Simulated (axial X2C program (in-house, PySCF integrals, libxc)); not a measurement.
**TeRb⁺: relativistic diatomic calculation**

- system: TeRb⁺. The reference is closed-shell TeRb⁺; the roots are vertical excitation energies. The distance is the PBE0 minimum at charge 1.
- method: EOM-EE-CCSD, two-component X2C with atomic mean-field Coulomb and Gaunt terms, Te dyall-acv3z, Rb dyall-acv3z (cores contracted) (axial X2C program (in-house, PySCF integrals, libxc))

The input:
```
{"zs": [52, 37], "q": 1, "bas": ["dyall-acv3z", "dyall-acv3z"], "r0": 3.3, "eom": "ee", "thr": -1.0, "nmax": 88}
```

The line is the task of a batch: nuclear charges, charge, bases, a first guess of the distance and further settings. This report covers the levels named above. The log is that of the reference distance 3.811 Å.

The run was one of a batch that the task file lists, launched with:
```bash
python <driver script> task.json out
```

Output:
```
two-component X2C + atomic mean field  HF
basis functions 277  fitting functions 1415  grid points 5809
iter        total energy     max residual
   1      -9765.975395918     3.98e-01
   2      -9766.002564349     6.98e-03
   3      -9766.002931180     4.27e-03
   4      -9766.002961159     9.61e-04
   5      -9766.002964382     9.50e-05
   6      -9766.002964586     5.01e-05
   7      -9766.002964604     9.78e-06
   8      -9766.002964605     2.26e-06
   9      -9766.002964605     1.30e-06
converged
one-electron -13960.96819951  Coulomb 4207.38938199  exact exchange -274.32609905  xc functional 0.00000000  nuclear repulsion 267.15742687  atomic mean-field constant -5.25547492
correlated 14  virtual 362  natural virtual 88  E(MP2) -0.288910743  MP2 remainder -0.057573086
iter   CCSD correlation   residual
   1     -0.259174275   1.52e-01
   2     -0.270601738   9.46e-02
   3     -0.274329728   6.29e-02
   4     -0.275839403   3.25e-02
   5     -0.276288643   1.71e-02
   6     -0.276586989   1.15e-02
   7     -0.276794932   7.73e-03
   8     -0.276806925   4.05e-03
   9     -0.276814400   2.26e-03
  10     -0.276819884   1.59e-03
  11     -0.276827637   1.03e-03
  12     -0.276832443   4.34e-04
  13     -0.276834816   1.96e-04
  14     -0.276838106   1.17e-04
  15     -0.276841238   7.58e-05
  16     -0.276843552   4.76e-05
  17     -0.276844668   3.13e-05
  18     -0.276845281   2.29e-05
  19     -0.276845727   1.60e-05
  20     -0.276845895   8.80e-06
  21     -0.276845936   5.07e-06
  22     -0.276845949   3.46e-06
(T) -0.00897506101914898  T1 0.0061  D1 0.0101  max T2 0.235
EOM-EE-CCSD roots
2*Omega      energy/Eh   energy/eV  one-particle weight
    0       0.06756337      1.8385      0.002
    0       0.07501227      2.0412      0.002
    0       0.10451217      2.8439      0.002
    0       0.15369958      4.1824      0.002
    0       0.20858450      5.6759      0.905
    2      -0.00481459     -0.1310      0.962
    2       0.02508058      0.6825      0.922
    2       0.09864498      2.6843      0.062
    2       0.20936168      5.6970      0.909
    4       0.00053607      0.0146      0.965
    4       0.03877573      1.0551      0.965
    4       0.25384250      6.9074      0.006
    6       0.29574061      8.0475      0.001
```

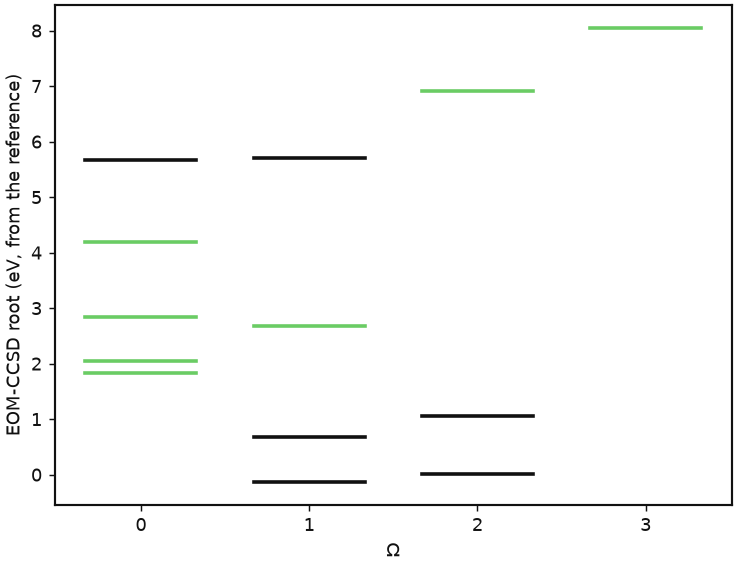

EOM-CCSD roots by Ω at 3.81 Å; roots whose one-particle weight is under 0.8 have the second colour. The lowest has Ω = 1 and lies at −0.131 eV, with one-particle weight 0.96. 7 of the 13 roots are less well described at this level.

Key numbers:

| quantity | value |
| --- | --- |
| outcome | converged |
| HF energy of the reference TeRb⁺ | −9766.00296 hartree |
| MP2 energy of the reference TeRb⁺ | −9766.29188 hartree |
| CCSD energy of the reference TeRb⁺ (with the MP2 share of the virtual spinors left out of the coupled-cluster step) | −9766.33738 hartree |
| CCSD(T) energy of the reference TeRb⁺ | −9766.34636 hartree |
| T1 diagnostic (spinor form; for a closed shell √2 times the usual value) | 0.006 |
| hardware | 1 thread of Arm Neoverse V1, 24 GiB of memory available, shared host |
| wall time | 60 s |
| peak memory | 0.92 GiB |
